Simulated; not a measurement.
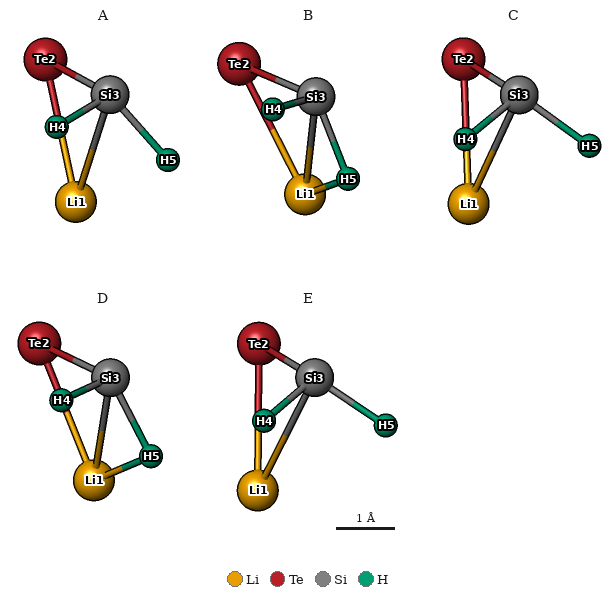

5 geometries from one relaxation of LiSiH₂Te (multiplicity 2), in shuffled order. The picture is a ball-and-stick view, seen from a free direction.

These are results of an electronic-structure code, UKS PBE0-D4/def2-TZVP, not measurements. Settings: force threshold 0.005 eV/Å; at most 200 steps.

Put them in the order of the run, from the start to the converged end.

Answer. E, C, A, D, B. They are steps 0, 5, 7, 9, 14, at +5.69 kcal/mol, +5.15 kcal/mol, +3.63 kcal/mol, +0.66 kcal/mol relative to the last. The energy falls by 5.69 kcal/mol in 14 geometry steps. Largest force component: 0.25 eV/Å at the start, 0.0032 eV/Å at the end. The largest move after the best rigid fit is that of H5, 0.96 Å. By element the largest moves are H 0.96 Å, Li 0.85 Å, Te 0.37 Å, Si 0.09 Å. Among the contacts that change: Li1–H5 3.206 → 1.854 Å, Li1–Si3 2.997 → 2.585 Å, Si3–H5 1.485 → 1.552 Å, Te2–Si3 2.451 → 2.432 Å. Among the angles between lasting bonds that change: Li1–Te2–Si3 73.7° → 62.7°, Te2–Si3–H5 116.6° → 105.8°. Among other motions, torsion angles change about Te2–Si3 by about 55°, Li1–Si3 by about 35°. Cost: 29 s on 2 threads of Intel Xeon 6975P-C, with other jobs on the host.
